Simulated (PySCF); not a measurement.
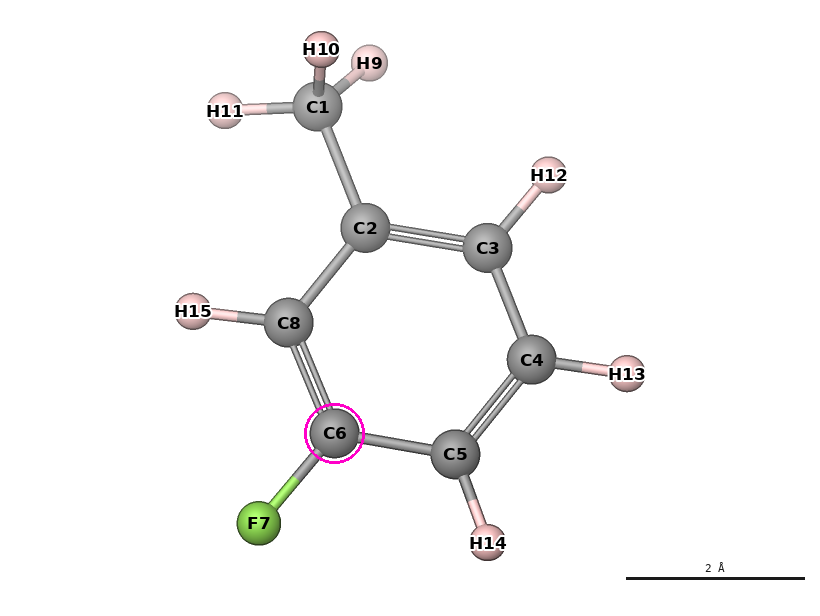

Orthographic view. Distant atoms are faded towards the background colour. The computed structure is the end point of a PBE0-D3(BJ)/def2-TZVP optimisation. No frequency run is at hand to confirm it as a minimum.

**Name the neighbours of the circled atom.**

The circled atom is C6; it is bonded to C5, F7, C8.

**Of C1 and H10, which is nearer the viewer?**

H10; the bond to C1 points away from the viewer, so it looks shorter than its 1.09 Å.

**Which atom is farthest from the viewer?**

H9, 1.3 Å behind the mean position.

**What is the shortest path along bonds from the circled atom to H10?**

C6–C8–C2–C1–H10, 4 bonds; through space the two are 4.32 Å apart.

Timing: the PBE0-D3(BJ)/def2-TZVP geometry optimisation behind this (15 atoms in its input) needed 2.5 min on 2 threads of Intel Xeon 6975P-C, with a peak memory of 1.8 GiB. The host was shared with other jobs, which can slow a run.
